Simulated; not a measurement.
# The band structure of Bi₂Te₃ quintuple layer monolayer

Bi₂Te₃ quintuple layer monolayer; a = 4.354 Å in the plane. The plot shows bands taken from a PBE calculation by the program (a plane-wave cutoff of 420 eV and 12 × 12 × 1 k-points). Zero is the top of the valence band.

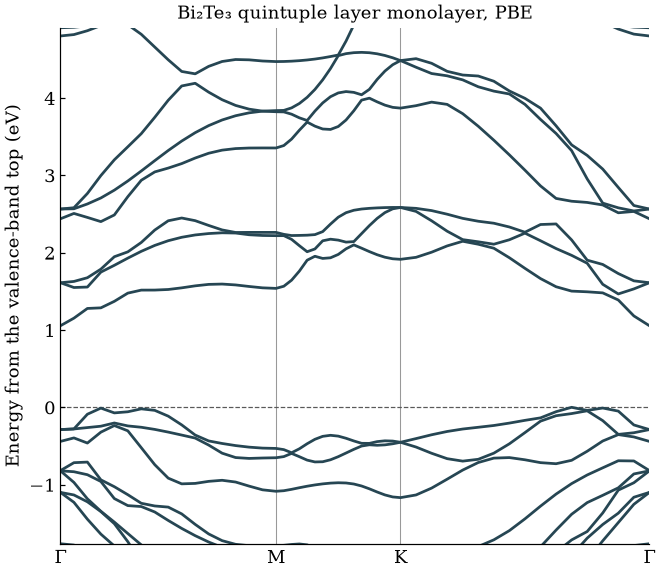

## Read from the plot

1. Where on the path does the valence band peak?
2. Where is the bottom of the conduction band?
3. Is the gap on this path direct, and how large is it?

## Answers

1. Between Γ and K (about 31 % of the way from Γ). Another maximum, between Γ and M (about 19 % of the way from Γ), lies only 10 meV lower.
2. At Γ.
3. Indirect, 1.05 eV; the smallest vertical gap is 1.30 eV.

Gaps from PBE tend to fall short of measured ones, often by a third or more. Spin–orbit coupling is left out.

The run (SCF, bands and DOS, PBE-D3(BJ), Bi2Te3, 5 atoms, k-mesh 12×12×1, cutoff 420 eV) took 17 s on 4 threads of Intel Xeon 6975P-C (Granite Rapids), shared host.
